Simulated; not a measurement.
# Cost against accuracy for a junction: linear C chain

Wanted: the settings that a converged conductance needs.

Calculated with an electronic-structure code; DFT PBE, plane waves, PAW; relaxation of a chain's period, in the first sound run; inputs show where later runs differ.

### Step 1. The starting structure

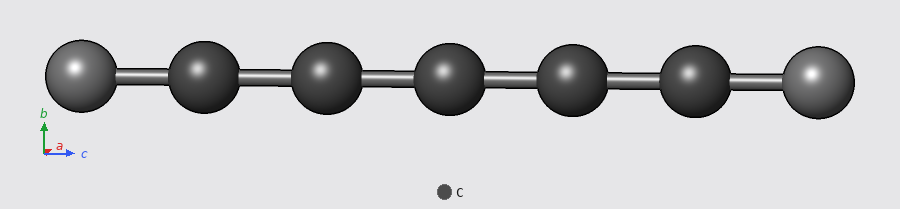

The cell as given, from the side, with the c axis across the page (carbon dark grey). 1×1×4 cells are drawn. Some periodic images of atoms are drawn too.

The cell holds 1 atom: 1 C. Its edges and angles: a = 7.500 Å, b = 7.500 Å, c = 1.414 Å, α = 90.0°, β = 90.0°, γ = 90.0°. Vacuum lies along a and b. The structure's axis is c.

Coordinates:

```cif
data_structure
_symmetry_space_group_name_H-M 'P 1'
_symmetry_Int_Tables_number 1
_cell_length_a 7.5000
_cell_length_b 7.5000
_cell_length_c 1.4136
_cell_angle_alpha 90.000
_cell_angle_beta 90.000
_cell_angle_gamma 90.000
_cell_volume 79.52
loop_
_atom_site_label
_atom_site_type_symbol
_atom_site_fract_x
_atom_site_fract_y
_atom_site_fract_z
_atom_site_occupancy
C1 C 0.50000 0.50000 0.00000 1
```

### Step 2. Relaxing the period

Band widths follow the bond lengths, so the chain is relaxed first. The atoms and the third cell vector are free; the box across stays fixed as vacuum. Moments are seeded so that a magnetic state can form if it lies lower. A Fermi-Dirac smearing is set since the result may be a metal. The pressure printed is a third of the stress's trace over the whole box, vacuum included; only the stress along the axis is relaxed.

File input.yaml:

```yaml
crystal:
  lattice:
    - [7.5, 0.0, 0.0]
    - [0.0, 7.5, 0.0]
    - [0.0, 0.0, 1.4136]
  atoms:
    - { symbol: C, position: [0.5, 0.5, 0.0], spin: 0.3 }
magnetization:
  spin_polarized: true
kpoints:
  mp_grid: { grid: [1, 1, 57] }
scf:
  occupations: { method: fermi_dirac, width: 0.05 }
hamiltonian:
  xc: pbe
relax:
  cell: { fix: [a, b, alpha, beta, gamma] }
  max_steps: 60
```

On the command line:

```sh
$ dft run input.yaml --threads 4 --pin off --max-ram 8192MiB --backend cpu --events-out ev --progress --plain --runs-dir out
```

Numbers of over 12 decimals in the logs are rounded to 6 here.

Output:

```text
Engine: dft, x86_64-unknown-linux-gnu
Pseudopotentials: kind: paw
Pseudopotential: C, paw, valence charge 4, recommended cutoff 420 eV (normal), C.paw
Functional definition: PBE
  parameter kappa = 0.804
  parameter beta = 0.066725
  exchange = pbe_x(kappa = kappa, mu = beta*pi^2/3)
  correlation = pbe_c(beta = beta)
Crystal: 1 atoms, lattice volume = 79.515 Å³
Basis set: ecut = 420 eV, 1581 PW (Γ), exchange–correlation on 108×108×20 points (8 copies of the dense FFT grid, shifted against one another)
Bands: 7, of which v1, the nominal top of the filled ones, is band 2 counted from 1 (1 counted from 0)
Symmetry: 16 space group operations
Space group: P4/mmm (ITA 123), of the structure as read, at distance tolerance 4.3e-5 Å
Magnetic group: BNS 123.339 (UNI 999), of the structure as read, at distance tolerance 4.3e-5 Å
k-points: 29 of 57
Non-local potential: C, projectors of the file, l = 0: 2, l = 1: 2, l = 2: 1
PAW form: soft (Blöchl's): semilocal exchange-correlation on the pseudo side does not see the compensation charge
PAW one-centre angular grid: C, 110 points (default); XC on 64 Gauss nodes
Initial density: superposition of atomic densities (neutral atoms: chi_scale 0, normalization atom)
Starting moments: Σ|m| = 0.3 μB on 1 of 1 site
Initial wavefunctions: pseudopotential atomic-orbital guess
Functional: x = pbe(κ = 0.804, μ = 0.219515), c = pbe(β = 0.066725)
SCF iter   1: F=—  HF=-249.711465 eV  |F-HF|=—  |Δ(HF+E_count)|=         —  Δρ=2.01e-2 (↑1.34e-2 ↓2.01e-2)  dr2=7.48e-1  dr2_m=2.95e-2  M=0.041 μB ∫|m|=0.043 μB  β_m=0.30  ethr=3.10e-3  ⟨swp⟩=6.2  Hψ=3228  notcnv=0
preconditioner: auto → none  [insulator: Δε(μ)=0.434 eV  Ē_g=16.226 eV  σ=0.050 eV  W_gap=0.55  n_scr=8 (ndim 8)  ℏωp=7.2 eV  f_vac=0.680  D(μ)=0.41/eV (n_scr^D=4)  ε∞_Penn≈1.2]
SCF iter   2: F=—  HF=-249.503551 eV  |F-HF|=—  |Δ(HF+E_count)|=   2.08e-1  Δρ=1.22e-2 (↑8.33e-3 ↓1.22e-2)  dr2=2.18e-1  dr2_m=1.57e-2  M=0.036 μB ∫|m|=0.037 μB  β_m=0.30  ethr=3.10e-3  ⟨swp⟩=2.9  Hψ=1193  notcnv=0  defer=30
SCF iter   3: F=—  HF=-249.434978 eV  |F-HF|=—  |Δ(HF+E_count)|=   6.86e-2  Δρ=4.55e-3 (↑4.55e-3 ↓3.76e-3)  dr2=8.30e-3  dr2_m=7.98e-3  M=0.034 μB ∫|m|=0.035 μB  β_m=0.30  ethr=3.10e-3  ⟨swp⟩=2.1  Hψ=727  notcnv=0  defer=30
SCF iter   4: F=—  HF=-249.438199 eV  |F-HF|=—  |Δ(HF+E_count)|=   3.22e-3  Δρ=2.61e-3 (↑2.15e-3 ↓2.61e-3)  dr2=5.02e-4  dr2_m=4.05e-3  M=0.032 μB ∫|m|=0.033 μB  β_m=0.30  ethr=2.07e-4  ⟨swp⟩=2.7  Hψ=694  notcnv=0  defer=43
SCF iter   5: F=—  HF=-249.439758 eV  |F-HF|=—  |Δ(HF+E_count)|=   1.56e-3  Δρ=1.74e-3 (↑1.74e-3 ↓1.72e-3)  dr2=5.59e-6  dr2_m=2.18e-3  M=0.030 μB ∫|m|=0.030 μB  β_m=0.30  ethr=1.26e-5  ⟨swp⟩=2.6  Hψ=577  notcnv=0  defer=43
SCF iter   6: F=—  HF=-249.440697 eV  |F-HF|=—  |Δ(HF+E_count)|=   9.39e-4  Δρ=1.31e-3 (↑1.29e-3 ↓1.31e-3)  dr2=6.83e-7  dr2_m=1.23e-3  M=0.027 μB ∫|m|=0.027 μB  β_m=0.30  ethr=1.40e-7  ⟨swp⟩=2.2  Hψ=716  notcnv=0  defer=42
SCF iter   7: F=—  HF=-249.441223 eV  |F-HF|=—  |Δ(HF+E_count)|=   5.27e-4  Δρ=9.98e-4 (↑9.98e-4 ↓9.97e-4)  dr2=1.64e-9  dr2_m=7.25e-4  M=0.023 μB ∫|m|=0.023 μB  β_m=0.30  ethr=1.71e-8  ⟨swp⟩=2.2  Hψ=505  notcnv=0  defer=42
Mixer restart at iter 7: flushing history
spin-set hold released at iteration 7 (site moments contracting): the magnetisation degrees of freedom join the quasi-Newton model from the next iteration; the mixer history was flushed
SCF iter   8: F=—  HF=-249.441537 eV  |F-HF|=—  |Δ(HF+E_count)|=   3.14e-4  Δρ=7.80e-4 (↑7.80e-4 ↓7.80e-4)  dr2=9.69e-10  dr2_m=4.44e-4  M=0.020 μB ∫|m|=0.020 μB  β_m=0.60  ethr=4.10e-11  ⟨swp⟩=3.6  Hψ=682  notcnv=0  defer=42
SCF iter   9: F=—  HF=-249.442087 eV  |F-HF|=—  |Δ(HF+E_count)|=   5.49e-4  Δρ=1.73e-4 (↑1.73e-4 ↓1.73e-4)  dr2=1.21e-10  dr2_m=2.18e-5  M=0.006 μB ∫|m|=0.006 μB  β_m=0.82  ethr=2.42e-11  ⟨swp⟩=4.2  Hψ=749  notcnv=0  defer=42
SCF iter  10: F=—  HF=-249.442121 eV  |F-HF|=—  |Δ(HF+E_count)|=   3.42e-5  Δρ=3.46e-5 (↑3.45e-5 ↓3.46e-5)  dr2=1.40e-10  dr2_m=8.69e-7  M=0.001 μB ∫|m|=0.001 μB  β_m=0.91  ethr=3.02e-12  ⟨swp⟩=4.6  Hψ=793  notcnv=0  defer=42
SCF iter  11: F=—  HF=-249.442122 eV  |F-HF|=—  |Δ(HF+E_count)|=   1.48e-6  Δρ=3.11e-6 (↑3.11e-6 ↓2.82e-6)  dr2=1.45e-10  dr2_m=6.40e-9  M=-0.000 μB ∫|m|=0.000 μB  β_m=0.96  ethr=3.02e-12  ⟨swp⟩=4.6  Hψ=972  notcnv=0
SCF iter  12: F=—  HF=-249.442122 eV  |F-HF|=—  |Δ(HF+E_count)|=   8.70e-9  Δρ=4.49e-7 (↑4.49e-7 ↓2.78e-7)  dr2=1.17e-10  dr2_m=8.19e-11  M=0.000 μB ∫|m|=0.000 μB  β_m=0.79  ethr=3.02e-12  ⟨swp⟩=3.0  Hψ=799  notcnv=0
SCF iter  13: F=—  HF=-249.442122 eV  |F-HF|=—  |Δ(HF+E_count)|=  8.37e-11  Δρ=1.60e-7 (↑1.52e-7 ↓1.60e-7)  dr2=1.22e-13  dr2_m=1.78e-11  M=0.000 μB ∫|m|=0.000 μB  β_m=0.80  ethr=2.93e-12  ⟨swp⟩=2.0  Hψ=681  notcnv=0
SCF iter  14: F=-249.442122 eV  HF=-249.442122 eV  |F-HF|=2.84e-13  |Δ(HF+E_count)|=  3.66e-11  Δρ=1.74e-8 (↑1.74e-8 ↓1.70e-8)  dr2=5.29e-15  dr2_m=2.13e-13  M=0.000 μB ∫|m|=0.000 μB  ethr=1.00e-12  ⟨swp⟩=2.0  Hψ=677  notcnv=0
WARN: the starting moments were not kept: the SCF closed with an absolute magnetisation of 6.9e-7 μB, where they sum to 0.3 μB in size (1 site). That is at most 0.1 of that sum. Measured as dr2_m measures the in/out step, that magnetisation stands 2.4e-13 eV from none, at or under the dr2_threshold of 1.0e-7 eV: it is no larger than a step whose dr2_m would equal this threshold. The system may hold no moment; this SC [...]
SCF 1 converged in 14 iterations: F = -249.442122 eV  dr2 = 5.29e-15
  greatest PAW one-centre occupation: 0.628 electrons in one spin orbital (limit 2), on the C atom at site 0 (counted from 0), in its partial waves of l = 0
relax step   1: F+E_penalty+E_count = -249.44212248 eV  Δ(F+E_penalty+E_count) = +0.000e0 eV  max|allowed force component| = 0.000e0 eV/Å  Δτ_max = 0.0000 Å  P = -6.616 GPa  Ω = 79.515 Å³  fix = [a, b, alpha, beta, gamma]  reactions: a +0.018, b +0.018 GPa  (14 SCF iters, dr2 threshold 1.00e-7 eV, accepted)
Crystal: 1 atoms, lattice volume = 75.639 Å³
Basis set: ecut = 420 eV, 1501 PW (Γ), exchange–correlation on 108×108×20 points (8 copies of the dense FFT grid, shifted against one another)
Initial density: handed on by an earlier stage of this run
Starting moments: Σ|m| = 0.3 μB on 1 of 1 site; this step starts from the density that it was given
Initial wavefunctions: those handed on with the density
iter 1 solved again at ethr=1.73e-3 eV; its pass at ethr=3.10e-3 eV (dr2=6.93e-2 eV) is discarded
[...]
SCF iter   6: F=-249.958714 eV  HF=-249.958714 eV  |F-HF|=1.22e-8  |Δ(HF+E_count)|=   4.55e-7  Δρ=4.52e-6 (↑4.47e-6 ↓4.52e-6)  dr2=1.75e-9  dr2_m=1.19e-8  M=0.000 μB ∫|m|=0.000 μB  β_m=0.96  ethr=2.14e-10  ⟨swp⟩=4.2  Hψ=948  notcnv=0
iter 7 did not close the SCF: its close was put off for a magnetic moment that had not settled (scf_convergence_deferred on its scf_iter line)
SCF iter   7: F=-249.958714 eV  HF=-249.958714 eV  |F-HF|=1.90e-11  |Δ(HF+E_count)|=   2.41e-8  Δρ=3.53e-7 (↑3.53e-7 ↓3.04e-7)  dr2=6.96e-11  dr2_m=3.85e-11  M=0.000 μB ∫|m|=0.000 μB  β_m=0.93  ethr=4.38e-11  ⟨swp⟩=1.5  Hψ=1160  notcnv=0
SCF iter   8: F=-249.958714 eV  HF=-249.958714 eV  |F-HF|=5.12e-13  |Δ(HF+E_count)|=  6.07e-11  Δρ=3.50e-8 (↑3.50e-8 ↓2.87e-8)  dr2=3.61e-13  dr2_m=4.92e-13  M=0.000 μB ∫|m|=0.000 μB  ethr=1.74e-12  ⟨swp⟩=1.0  Hψ=1104  notcnv=0
the starting moments were not kept: the SCF closed with an absolute magnetisation of 5.1e-7 μB, where they sum to 0.3 μB in size (1 site). That is at most 0.1 of that sum. Measured as dr2_m measures the in/out step, that magnetisation stands 1.5e-13 eV from none, at or under the dr2_threshold of 1.0e-7 eV: it is no larger than a step whose dr2_m would equal this threshold.
SCF 3 converged in 8 iterations: F = -249.958714 eV  dr2 = 3.61e-13
  greatest PAW one-centre occupation: 0.697 electrons in one spin orbital (limit 2), on the C atom at site 0 (counted from 0), in its partial waves of l = 0
relax step   3: F+E_penalty+E_count = -249.95871386 eV  Δ(F+E_penalty+E_count) = -1.302e-1 eV  max|allowed force component| = 0.000e0 eV/Å  Δτ_max = 0.0000 Å  P = +0.530 GPa  Ω = 71.762 Å³  energy of the carried Pulay correction = +2.330e-3 eV  fix = [a, b, alpha, beta, gamma]  reactions: a +0.033, b +0.033 GPa  (8 SCF iters, dr2 threshold 1.00e-7 eV, accepted)
[...]
relax step   4: F+E_penalty+E_count = -249.96041454 eV  Δ(F+E_penalty+E_count) = -1.701e-3 eV  max|allowed force component| = 0.000e0 eV/Å  Δτ_max = 0.0000 Å  P = +0.009 GPa  Ω = 72.160 Å³  energy of the carried Pulay correction = +2.201e-3 eV  fix = [a, b, alpha, beta, gamma]  reactions: a +0.033, b +0.033 GPa  (7 SCF iters, dr2 threshold 1.00e-7 eV, accepted)
[...]
relax step   5: F+E_penalty+E_count = -249.95914738 eV  Δ(F+E_penalty+E_count) = +1.267e-3 eV  max|allowed force component| = 0.000e0 eV/Å  Δτ_max = 0.0000 Å  P = -0.015 GPa  Ω = 72.160 Å³  fix = [a, b, alpha, beta, gamma]  reactions: a +0.013, b +0.013 GPa  stress off target by 7.21e-2 GPa on what of the cell is left free  SCF on the basis re-selected at this cell (its energy is not comparable with the rows above)  (5 SCF iters)
[...]
relax step   6: F+E_penalty+E_count = -249.95915804 eV  Δ(F+E_penalty+E_count) = -1.065e-5 eV  max|allowed force component| = 0.000e0 eV/Å  Δτ_max = 0.0000 Å  P = +0.008 GPa  Ω = 72.141 Å³  energy of the carried Pulay correction = +6.447e-6 eV  fix = [a, b, alpha, beta, gamma]  reactions: a +0.013, b +0.013 GPa  (6 SCF iters, dr2 threshold 1.30e-8 eV, accepted)
iter 1 solved again at ethr=7.34e-8 eV; its pass at ethr=3.10e-3 eV (dr2=2.94e-6 eV) is discarded
SCF iter   1: F=—  HF=-249.959146 eV  |F-HF|=—  |Δ(HF+E_count)|=         —  Δρ=7.31e-7 (↑7.31e-7 ↓7.30e-7)  dr2=1.34e-10  dr2_m=2.97e-13  M=0.000 μB ∫|m|=0.000 μB  β_m=0.30  ethr=7.34e-8  ⟨swp⟩=3.3  Hψ=4429  notcnv=0
eigensolver tolerance schedule: the retry pair's looser diagonalisation over-reported the residual by 21902.11 of it (diagonalisation noise at 1.08 of the residual, at the tolerance the schedule requests for it); recorded, not acted on — ethr = c·dr2/N_el stays at c = 1.0e-1
preconditioner: auto → none  [insulator: Δε(μ)=0.742 eV  Ē_g=19.161 eV  σ=0.050 eV  W_gap=0.75  n_scr=12 (ndim 8)  ℏωp=8.7 eV  f_vac=0.734  D(μ)=0.53/eV (n_scr^D=4)  ε∞_Penn≈1.2]
SCF iter   2: F=—  HF=-249.959146 eV  |F-HF|=—  |Δ(HF+E_count)|=   4.82e-7  Δρ=4.95e-7 (↑4.95e-7 ↓4.95e-7)  dr2=6.16e-11  dr2_m=9.00e-14  M=0.000 μB ∫|m|=0.000 μB  β_m=0.59  ethr=3.35e-12  ⟨swp⟩=3.1  Hψ=628  notcnv=0
SCF iter   3: F=—  HF=-249.959146 eV  |F-HF|=—  |Δ(HF+E_count)|=  2.40e-10  Δρ=9.02e-8 (↑8.86e-8 ↓9.02e-8)  dr2=1.12e-11  dr2_m=3.52e-14  M=0.000 μB ∫|m|=0.000 μB  β_m=0.49  ethr=1.54e-12  ⟨swp⟩=2.2  Hψ=505  notcnv=0
SCF iter   4: F=-249.959146 eV  HF=-249.959146 eV  |F-HF|=7.39e-13  |Δ(HF+E_count)|=  1.36e-12  Δρ=3.76e-8 (↑3.57e-8 ↓3.76e-8)  dr2=2.54e-12  dr2_m=2.22e-14  M=0.000 μB ∫|m|=0.000 μB  ethr=1.00e-12  ⟨swp⟩=4.8  Hψ=1006  notcnv=0
the starting moments were not kept: the SCF closed with an absolute magnetisation of 2.2e-7 μB, where they sum to 0.3 μB in size (1 site). That is at most 0.1 of that sum. Measured as dr2_m measures the in/out step, that magnetisation stands 2.7e-14 eV from none, at or under the dr2_threshold of 1.0e-11 eV: it is no larger than a step whose dr2_m would equal this threshold.
SCF 7 converged in 4 iterations: F = -249.959146 eV  dr2 = 2.54e-12
relax step   7: F+E_penalty+E_count = -249.95914607 eV  Δ(F+E_penalty+E_count) = +1.196e-5 eV  max|allowed force component| = 0.000e0 eV/Å  Δτ_max = 0.0000 Å  P = +0.008 GPa  Ω = 72.141 Å³  fix = [a, b, alpha, beta, gamma]  reactions: a +0.013, b +0.013 GPa  stress off target by 1.20e-3 GPa on what of the cell is left free  SCF on the basis re-selected at this cell (its energy is not comparable with the rows above)  (4 SCF iters)
basis re-selected at this cell: Δ(F+E_penalty+E_count) = +1.196e-5 eV, ΔP = +0.000 GPa vs the last step (what re-selecting the basis moved, of the pressure what is left beyond the Pulay correction that the steps carried, after the strain that the cell walked since its last selection, with what the two solves' SCF thresholds leave and, on support functions, any second-order correction that the steps lacked; it is no measure of the basis error at this ecutwfc). This SCF's stress stands 1.20e-3 GPa from its target on what of the cell is left free (relax.cell.stress_tol is 5.00e-2 GPa) and its largest allowed force component is 0.00e0 eV/Å (relax.f_tol is 1.00e-2 eV/Å): [rest of the remark cut]
SCF converged after 4 iterations
Magnetization: 0.0000 μB (2.0000 up, 2.0000 down)
Absolute magnetization: 0.0000 μB (∫|ρ↑−ρ↓|, with the PAW one-centre terms)
Spin contamination: 0.0000 ħ² per cell (⟨S²⟩ above its minimum at these occupations)
Per-site moments (μB) at R_I (Å): [(6.36446890673179e-8, 0.529038)]
Free energy (F): -249.959146 eV
Harris-Foulkes:  -249.959146 eV  (|F-HF|=7.39e-13)
Internal energy: -249.955200 eV  (E = F + TS)
E sigma→0 (E₀):  -249.957173 eV
Entropy (-TS):   -0.003946 eV (-3.946 meV/atom)
Fermi energy:    -3.929299 eV
--- Per-component energies (eV) ---
  E_band       = -48.247187
  E_kinetic    = 88.451182
  E_local      = -462.316640  (includes V_loc(G=0)·N_el)
  E_nonlocal   = 27.911890
  E_hartree    = 181.071616
  E_xc         = -46.660843
  E_vxc        = -57.552396  (∫ρ·V_xc dr)
  E_paw        = -99.421736  (= ΣΔE_a)
  E_vpaw       = -6.884434  (= ΣTr[D̂ρ^β])
  E_aug_tail   = 0.000008  (compensation charges beyond the density's cutoff)
  E_ewald      = 61.009323
  E_smearing   = -0.003946  (= −TS)
  E_closure    = -0.000000  (closes the sum)
  Σ components = -249.959146   (vs F -249.959146, Δ=0.00e0)
--- Forces (eV/Å), atoms counted from 1 ---
  atom   1  C     -0.00000000     0.00000000     0.00000000
  max |Σ_I F_I| component: 1.01e-28 eV/Å
--- Stress (GPa, compression-positive) ---
        0.013066       0.000000       0.000000
        0.000000       0.013066       0.000000
        0.000000       0.000000      -0.001202
  P = ⅓ Tr σ = 0.0083 GPa (0.083 kbar)
--- Relaxed structure (5 steps of the walk, 5 accepted, 2 SCFs on fresh bases) ---
  F+E_penalty+E_count = -249.95914607 eV   max|allowed force component| = 0.000e0 eV/Å   (the final SCF, on the basis selected at the relaxed cell)
  cell:  # Å, volume = 72.1415 Å³
    - [7.5, 0.0, 0.0]
    - [0.0, 7.5, 0.0]
    - [0.0, 0.0, 1.282516]
  atoms:
    - { symbol: C, position: [0.500000, 0.500000, 0.0] }
```

It took 2 s on 4 threads of AMD EPYC 9R45, shared host; peak memory 0.37 GiB.

The steps of the relaxation:

| step | energy less that of the first step (eV) | largest force component (eV/Å) | pressure (GPa) | volume (Å³) |
| --- | --- | --- | --- | --- |
| 1 | 0.0000 | 0.0000 | -6.62 | 79.52 |
| 2 | -0.3864 | 0.0000 | -3.76 | 75.64 |
| 3 | -0.5166 | 0.0000 | 0.53 | 71.76 |
| 4 | -0.5183 | 0.0000 | 0.01 | 72.16 |
| 5* | -0.5170 | 0.0000 | -0.02 | 72.16 |
| 6 | -0.5170 | 0.0000 | 0.01 | 72.14 |
| 7* | -0.5170 | 0.0000 | 0.01 | 72.14 |

Relaxation steps marked * repeat the geometry before them on a plane-wave basis chosen anew for their cell, so energy and pressure can jump there.

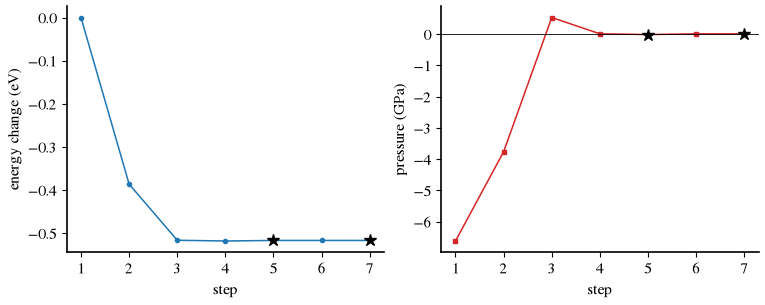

Energy and pressure along the relaxation. Stars mark steps on a basis chosen anew.

```
cell as run  before  after  change
      c (Å)   1.414  1.283  -9.3 %
```

The relaxed structure:

```xyz
1
Lattice="7.5000 0.0000 0.0000 0.0000 7.5000 0.0000 0.0000 0.0000 1.2825" Properties=species:S:1:pos:R:3
C     3.7500    3.7500    0.0000
```

Numbers from this step:

```
energy at zero smearing    : -249.9572 eV
cell length along the wire : 1.283 Å
```

The cell's length comes to 1.283 Å with no moment.

[end of part 1 of 4]

[Logs are printed without paths, hosts, clocks, repeated set-up lines and the standing remarks that a program may print on its own settings, such as how far it seeks lower states.]

[Hosts, paths, dates, database ids (printed as entryN), source tags and the programs' standing remarks are cut or masked in the printed files.]
